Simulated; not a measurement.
# C₃H₈Ge: geometry optimisation

The task: find the minimum of C₃H₈Ge nearest to the start.

Computed with an electronic-structure code. Level: RKS SPW92 (LDA)/def2-SVP.

## Step 1: Starting geometry

SMILES `C1[CH2][GeH2][CH2]1`, 12 atoms, charge 0, spin multiplicity 1.

Atoms are counted from 1 here; the program's logs count them from 0.

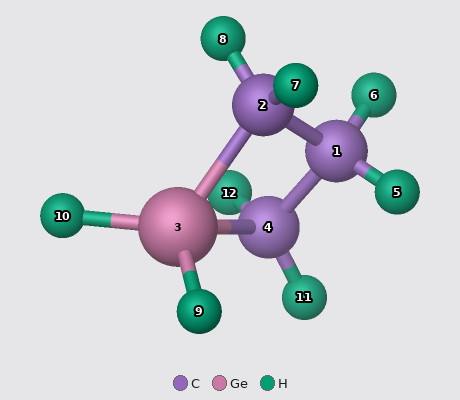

As it starts; carbon purple, germanium pink, hydrogen teal; atoms are numbered from 1 in the order of the file.

Coordinates:

```xyz
12

C    -0.75408    0.41861   -0.68459
C     0.15902    1.17942    0.32153
Ge    1.14393   -0.53270    0.61737
C    -0.57564   -1.06535   -0.24762
H    -0.36027    0.55088   -1.71459
H    -1.80971    0.76909   -0.70437
H     0.68712    2.07136   -0.06645
H    -0.38237    1.46477    1.24670
H     2.40388   -0.71853   -0.27542
H     1.46117   -1.00390    2.06617
H    -0.58756   -1.82340   -1.05396
H    -1.30860   -1.36515    0.52914
```

## Step 2: Relaxation

input.yaml reads:

```yaml
crystal:
  periodic: [false, false, false]
  atoms:
    - { symbol: C, position_ang: [-0.754075, 0.418605, -0.684593] }
    - { symbol: C, position_ang: [0.159024, 1.179424, 0.321532] }
    - { symbol: Ge, position_ang: [1.143925, -0.532705, 0.617369] }
    - { symbol: C, position_ang: [-0.575637, -1.065348, -0.247624] }
    - { symbol: H, position_ang: [-0.360274, 0.550877, -1.714594] }
    - { symbol: H, position_ang: [-1.809706, 0.769092, -0.704374] }
    - { symbol: H, position_ang: [0.687116, 2.071357, -0.066448] }
    - { symbol: H, position_ang: [-0.38237, 1.464772, 1.246702] }
    - { symbol: H, position_ang: [2.403879, -0.718527, -0.275415] }
    - { symbol: H, position_ang: [1.461171, -1.003902, 2.066168] }
    - { symbol: H, position_ang: [-0.587555, -1.823396, -1.053958] }
    - { symbol: H, position_ang: [-1.308599, -1.365149, 0.529136] }
basis:
  gaussian: { orbitals: def2-SVP }
hamiltonian:
  xc: lda
output:
  forces: true
relax:
  f_tol: 0.003
  max_steps: 120
```

On the command line:

```console
$ dft run input.yaml --threads 1 --pin off --max-ram 2560MiB --backend cpu --events-out ev --progress --plain --runs-dir out
```

What it wrote:

```text
Warning: RAYON_NUM_THREADS=1 ignored (pool sized by the plan → 1); use --threads N
The last accepted step is kept in <dir> (removed where the run ends without a failure and the disk answers)
Engine: dft, aarch64-unknown-linux-gnu
Functional definition: SPW92
  exchange = slater_x
  correlation = pw_c
1289 factors; their error is unknown
mean field evaluation 1: about -59618.3540 eV, gradient 7.6e1 eV
mean field evaluation 2: about -59574.6319 eV, gradient 1.4e2 eV
mean field evaluation 4: about -59632.4502 eV, gradient 6.2e0 eV
mean field evaluation 8: about -59632.5569 eV, gradient 2.6e-1 eV
mean field evaluation 16: about -59632.4849 eV, gradient 2.3e-3 eV
mean field -59632.48490370 eV, -2191.4533998611 hartree, gradient 1.9e-5 eV, S^2 0.000000; 0 other end points of the search recorded, 0 dependent functions left out
the calculation of the forces begins
reference -59632.48493717 eV, -2191.4534010908 hartree; 29, 29 occupied and 85, 85 virtual orbitals, 1289 factors
relax step   1: F+E_penalty+E_count = -59632.48490370 eV  Δ(F+E_penalty+E_count) = +0.000e0 eV  max|allowed force component| = 5.712e-1 eV/Å  Δτ_max = 0.0000 Å  (30 SCF iters, accepted)
these checks for a lower state are left out or cut short: starts, cluster_reference, orbital_swaps, neighbouring_geometries, increment
1289 factors; their error is unknown
mean field -59632.50354015 eV, -2191.4540847380 hartree, gradient 2.4e-5 eV, S^2 0.000000; 0 other end points of the search recorded, 0 dependent functions left out
the calculation of the forces begins
reference -59632.50357349 eV, -2191.4540859631 hartree; 29, 29 occupied and 85, 85 virtual orbitals, 1289 factors
relax step   2: F+E_penalty+E_count = -59632.50354015 eV  Δ(F+E_penalty+E_count) = -1.864e-2 eV  max|allowed force component| = 2.236e-1 eV/Å  Δτ_max = 0.0258 Å  (30 SCF iters, accepted)
these checks for a lower state are left out or cut short: starts, cluster_reference, orbital_swaps, neighbouring_geometries, increment
1289 factors; their error is unknown
mean field evaluation 32: about -59632.5057 eV, gradient 1.9e-3 eV
mean field -59632.50568548 eV, -2191.4541635772 hartree, gradient 2.4e-5 eV, S^2 0.000000; 0 other end points of the search recorded, 0 dependent functions left out
the calculation of the forces begins
reference -59632.50571881 eV, -2191.4541648023 hartree; 29, 29 occupied and 85, 85 virtual orbitals, 1289 factors
relax step   3: F+E_penalty+E_count = -59632.50568548 eV  Δ(F+E_penalty+E_count) = -2.145e-3 eV  max|allowed force component| = 2.047e-1 eV/Å  Δτ_max = 0.0315 Å  (28 SCF iters, accepted)
these checks for a lower state are left out or cut short: starts, cluster_reference, orbital_swaps, neighbouring_geometries, increment
1289 factors; their error is unknown
mean field -59632.50811529 eV, -2191.4542528712 hartree, gradient 2.3e-5 eV, S^2 0.000000; 0 other end points of the search recorded, 0 dependent functions left out
the calculation of the forces begins
reference -59632.50814849 eV, -2191.4542540912 hartree; 29, 29 occupied and 85, 85 virtual orbitals, 1289 factors
relax step   4: F+E_penalty+E_count = -59632.50811529 eV  Δ(F+E_penalty+E_count) = -2.430e-3 eV  max|allowed force component| = 3.662e-2 eV/Å  Δτ_max = 0.0456 Å  (28 SCF iters, accepted)
these checks for a lower state are left out or cut short: starts, cluster_reference, orbital_swaps, neighbouring_geometries, increment
1289 factors; their error is unknown
mean field -59632.50831742 eV, -2191.4542602993 hartree, gradient 2.3e-5 eV, S^2 0.000000; 0 other end points of the search recorded, 0 dependent functions left out
the calculation of the forces begins
reference -59632.50835065 eV, -2191.4542615206 hartree; 29, 29 occupied and 85, 85 virtual orbitals, 1289 factors
relax step   5: F+E_penalty+E_count = -59632.50831742 eV  Δ(F+E_penalty+E_count) = -2.021e-4 eV  max|allowed force component| = 1.794e-2 eV/Å  Δτ_max = 0.0051 Å  (31 SCF iters, accepted)
these checks for a lower state are left out or cut short: starts, cluster_reference, orbital_swaps, neighbouring_geometries, increment
1289 factors; their error is unknown
mean field -59632.50833838 eV, -2191.4542610694 hartree, gradient 1.4e-5 eV, S^2 0.000000; 0 other end points of the search recorded, 0 dependent functions left out
the calculation of the forces begins
reference -59632.50837160 eV, -2191.4542622905 hartree; 29, 29 occupied and 85, 85 virtual orbitals, 1289 factors
relax step   6: F+E_penalty+E_count = -59632.50833838 eV  Δ(F+E_penalty+E_count) = -2.096e-5 eV  max|allowed force component| = 3.402e-3 eV/Å  Δτ_max = 0.0017 Å  (22 SCF iters, accepted)
these checks for a lower state are left out or cut short: starts, cluster_reference, orbital_swaps, neighbouring_geometries, increment
1289 factors; their error is unknown
mean field -59632.50834092 eV, -2191.4542611631 hartree, gradient 2.1e-5 eV, S^2 0.000000; 0 other end points of the search recorded, 0 dependent functions left out
the calculation of the forces begins
reference -59632.50837415 eV, -2191.4542623841 hartree; 29, 29 occupied and 85, 85 virtual orbitals, 1289 factors
relax step   7: F+E_penalty+E_count = -59632.50834092 eV  Δ(F+E_penalty+E_count) = -2.549e-6 eV  max|allowed force component| = 1.438e-3 eV/Å  Δτ_max = 0.0014 Å  (21 SCF iters, accepted)
1289 factors; their error is unknown
mean field evaluation 64: about -59573.4155 eV, gradient 1.4e2 eV
mean field -59632.50834092 eV, -2191.4542611631 hartree, gradient 2.1e-5 eV, S^2 0.000000; 1 other end points of the search recorded, 0 dependent functions left out
the calculation of the forces begins
reference -59632.50837415 eV, -2191.4542623841 hartree; 29, 29 occupied and 85, 85 virtual orbitals, 1289 factors
Total energy: -59632.50837415 eV, -2191.4542623841 hartree
Atom 0 at    -0.724585     0.411079    -0.692936 Å, force     0.000709    -0.000456     0.000822 eV/Å
Atom 1 at     0.143926     1.160713     0.331542 Å, force     0.000576    -0.000364    -0.000077 eV/Å
Atom 2 at     1.129857    -0.524005     0.601365 Å, force    -0.000392     0.000385    -0.001438 eV/Å
Atom 3 at    -0.578910    -1.048002    -0.228522 Å, force     0.000449    -0.000090     0.000408 eV/Å
Atom 4 at    -0.274458     0.520578    -1.705720 Å, force     0.000480    -0.000027    -0.000478 eV/Å
Atom 5 at    -1.774935     0.776131    -0.776999 Å, force    -0.000294     0.000106     0.000048 eV/Å
Atom 6 at     0.660145     2.078367    -0.015325 Å, force     0.000195     0.000710    -0.000262 eV/Å
Atom 7 at    -0.421000     1.399309     1.258901 Å, force    -0.000778     0.000247     0.000734 eV/Å
Atom 8 at     2.352989    -0.687384    -0.333454 Å, force     0.000150     0.000133    -0.000027 eV/Å
Atom 9 at     1.489825    -1.003702     2.029006 Å, force    -0.000148    -0.000148     0.000246 eV/Å
Atom 10 at    -0.620710    -1.835381    -1.007738 Å, force    -0.000080    -0.000488    -0.000501 eV/Å
Atom 11 at    -1.305245    -1.302602     0.573781 Å, force    -0.000867    -0.000009     0.000526 eV/Å
Dipole moment:    -0.088254     0.033443    -0.017958 e Å
```

It took 21 s on 1 thread of Arm Neoverse V2, shared host; peak memory 0.15 GiB.

Energy and force along the way:

```tsv
step	energy from step 1 (eV)	largest force component (eV/Å)
1	0.0000	0.5712
2	-0.0186	0.2236
3	-0.0208	0.2047
4	-0.0232	0.0366
5	-0.0234	0.0179
6	-0.0234	0.0034
7	-0.0234	0.0014
```

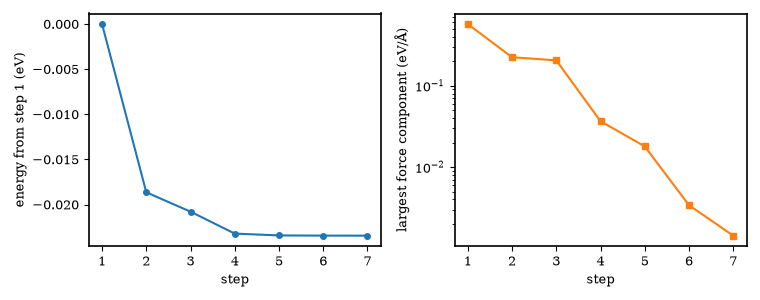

Energy and force, step by step.

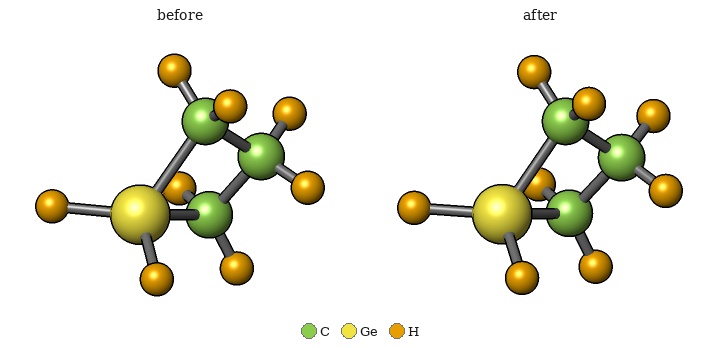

The geometry before (left) and after (right).

Bond lengths before and after, largest changes first:

```tsv
bond	before (Å)	after (Å)	change (Å)
C2–Ge3	1.997	1.971	-0.027
Ge3–C4	1.997	1.971	-0.027
C1–C4	1.557	1.538	-0.019
C1–C2	1.557	1.538	-0.019
Ge3–H10	1.556	1.548	-0.008
Ge3–H9	1.555	1.548	-0.007
C1–H5	1.111	1.114	+0.003
C1–H6	1.112	1.115	+0.003
```

## Step 3: What came out

```
             quantity      value
        energy gained  0.0234 eV
root mean square move    0.062 Å
        dipole moment     0.46 D
```

**Reading.** Bond lengths: C1–C2 1.538 Å, C1–C4 1.538 Å, C1–H5 1.114 Å, C1–H6 1.115 Å, C2–Ge3 1.971 Å, C2–H7 1.109 Å, C2–H8 1.112 Å, Ge3–C4 1.971 Å, Ge3–H9 1.548 Å, Ge3–H10 1.548 Å, C4–H11 1.109 Å, C4–H12 1.112 Å. Angles: C2–C1–C4 102.0°, C2–C1–H5 109.2°, C2–C1–H6 115.0°, C4–C1–H5 109.2°, C4–C1–H6 115.0°, H5–C1–H6 106.3°, C1–C2–Ge3 87.5°, C1–C2–H7 117.3°, C1–C2–H8 111.9°, Ge3–C2–H7 121.2°, Ge3–C2–H8 108.9°, H7–C2–H8 108.7°, C2–Ge3–C4 74.7°, C2–Ge3–H9 113.8°, C2–Ge3–H10 120.5°, C4–Ge3–H9 113.8°, C4–Ge3–H10 120.5°, H9–Ge3–H10 109.9° and more. No frequencies were computed here.
